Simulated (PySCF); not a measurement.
## NMR shielding calculation, with input and output: C₄H₂F₂O₂

The run: NMR shielding calculation of C₄H₂F₂O₂, SMILES O=C1C=CC(F)(F)O1. Method and program: GIAO BP86/6-311G** NMR shielding, non-relativistic, gas phase (PySCF 2.14.0).

The geometry comes from this level: GFN2-xTB. Figures and captions count atoms from 1; the log counts them from 0 in places.

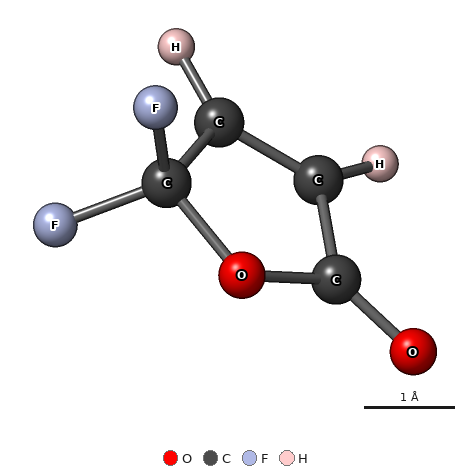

Fig. 1: The structure (ball-and-stick view, seen at a tilt). Bond lengths as drawn: C–C 1.32 to 1.52 Å, C–F 1.35 Å, C–H 1.07 Å and C–O 1.18 to 1.38 Å.

Input:
```
{"job": {"kind": "nmr", "xc": "BP86", "basis": "6-311G**", "pop": false}, "charge": 0, "multiplicity": 1}
O      2.319441    -1.109809     0.231793
C      1.249305    -0.612821     0.128221
C      0.874283     0.796632    -0.186470
C     -0.446343     0.889340    -0.198529
C     -1.003936    -0.484778     0.113311
F     -1.783159    -0.483308     1.215631
F     -1.791101    -0.954153    -0.878222
O      0.073459    -1.313868     0.295288
H      1.612847     1.554505    -0.361983
H     -1.095913     1.722914    -0.381568
```

The first line tells a small driver script what to run in PySCF; the rest is the geometry in Å.

Hardware: 1 CPU thread, shared host.

Command:
```bash
OMP_NUM_THREADS=1 python <driver script> task.json out
```

Output:
```
coarse grid: 9928 points
cycle   1  E = -503.5905435290  dE =  1.605e+00  |g| = 1.271e+00  |ddm| = 3.027e+00
cycle   2  E = -502.1092467424  dE =  1.481e+00  |g| = 3.015e+00  |ddm| = 3.333e+00
cycle   3  E = -503.7776870371  dE = -1.668e+00  |g| = 6.441e-01  |ddm| = 2.875e+00
cycle   4  E = -503.8583100813  dE = -8.062e-02  |g| = 2.077e-01  |ddm| = 5.652e-01
cycle   5  E = -503.8639068788  dE = -5.597e-03  |g| = 1.005e-01  |ddm| = 1.749e-01
cycle   6  E = -503.8659561640  dE = -2.049e-03  |g| = 2.736e-02  |ddm| = 7.959e-02
cycle   7  E = -503.8661027582  dE = -1.466e-04  |g| = 1.203e-02  |ddm| = 2.413e-02
cycle   8  E = -503.8661292296  dE = -2.647e-05  |g| = 3.947e-03  |ddm| = 8.504e-03
cycle   9  E = -503.8661328751  dE = -3.645e-06  |g| = 1.193e-03  |ddm| = 4.028e-03
final grid: 101200 points
cycle  10  E = -503.8928265203  dE = -7.216e-05  |g| = 8.188e-03  |ddm| = 2.804e-02
cycle  11  E = -503.8927807191  dE =  4.580e-05  |g| = 1.733e-02  |ddm| = 1.568e-02
cycle  12  E = -503.8928344916  dE = -5.377e-05  |g| = 3.268e-03  |ddm| = 1.296e-02
cycle  13  E = -503.8928360716  dE = -1.580e-06  |g| = 1.676e-03  |ddm| = 2.896e-03
cycle  14  E = -503.8928365509  dE = -4.793e-07  |g| = 3.183e-04  |ddm| = 1.196e-03
cycle  15  E = -503.8928365357  dE =  1.518e-08  |g| = 1.340e-04  |ddm| = 2.859e-04
cycle  16  E = -503.8928365401  dE = -4.397e-09  |g| = 3.942e-05  |ddm| = 1.200e-04
cycle  17  E = -503.8928365405  dE = -3.433e-10  |g| = 9.435e-06  |ddm| = 2.894e-05
```

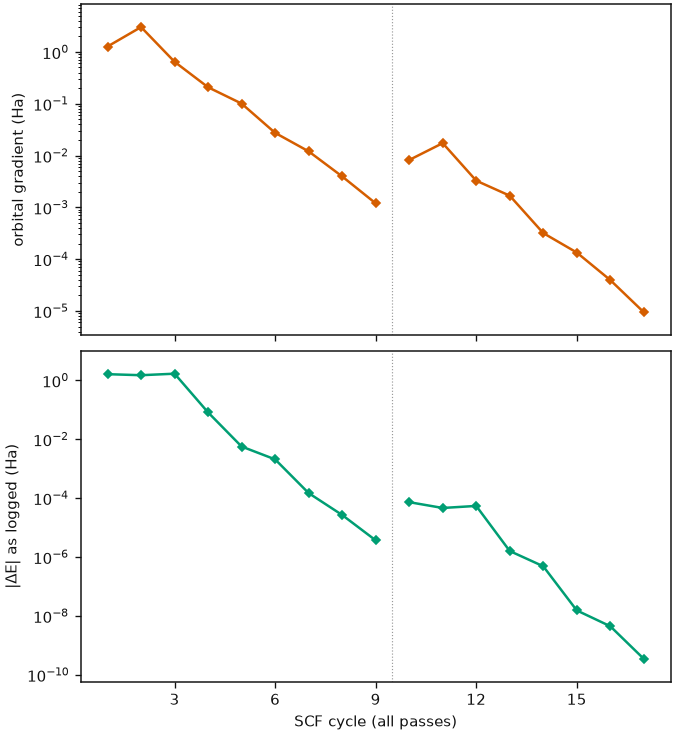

Fig. 2: Convergence of the self-consistent field: orbital gradient and size of the energy change against the SCF cycle. The dotted line marks the change from a coarse to the final integration grid. The first 9 cycles use a coarse grid, the final grid takes over at cycle 10, and the field converges after 17 cycles in all.

```
converged SCF energy = -503.8928365405

GIAO shielding tensors (ppm)
atom      isotropic    diamagn.    paramagn.     s11        s22        s33       span
  0 O     -119.672     395.987    -515.659   -411.175   -230.064    282.223    693.398
  1 C       21.459     251.117    -229.658    -69.290     41.020     92.648    161.938
  2 C       55.464     256.791    -201.327    -51.075     78.149    139.318    190.393
  3 C       36.027     257.672    -221.645    -81.285     46.640    142.727    224.012
  4 C       49.764     249.648    -199.884     41.474     53.293     54.524     13.049
  5 F      261.447     468.611    -207.163    168.500    287.205    328.637    160.138
  6 F      261.195     468.625    -207.430    167.784    286.838    328.963    161.179
  7 O       69.948     398.436    -328.488    -68.982    104.317    174.507    243.489
  8 H       26.013      31.011      -4.998     24.250     25.320     28.468      4.218
  9 H       24.909      30.675      -5.766     22.146     25.481     27.101      4.956
```

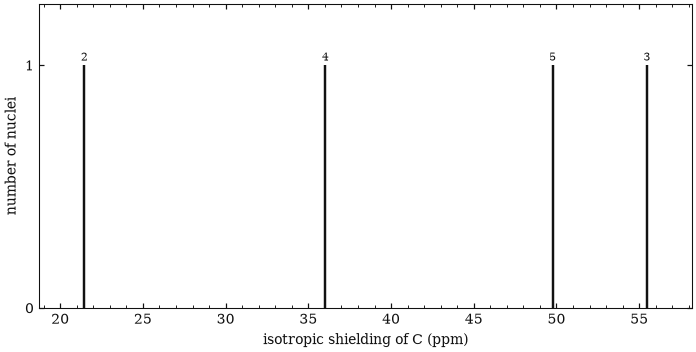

Fig. 3: Isotropic shieldings of the carbon nuclei in this fixed geometry, labelled by atom number; shielding grows to the right, so chemical shift grows to the left. The least shielded is C2 (21.5 ppm), the most shielded C3 (55.5 ppm).

Results in brief:

| quantity | value |
| --- | --- |
| outcome | converged |
| total energy | −503.892837 hartree |
| HOMO | −7.32 eV |
| LUMO | −3.40 eV |
| dipole moment | 3.59 D |
| isotropic shielding, O | −119.7 to 69.9 ppm |
| isotropic shielding, C | 21.5 to 55.5 ppm |
| isotropic shielding, F | 261.2 to 261.4 ppm |
| isotropic shielding, H | 24.9 to 26.0 ppm |
| wall time | 18 s |
| peak memory | 0.62 GiB |

Notes:

Settings chosen away from the usual ones: BP86/6-311G**.

Hardware used: one thread of Arm Neoverse V2. The machine was shared with other jobs.
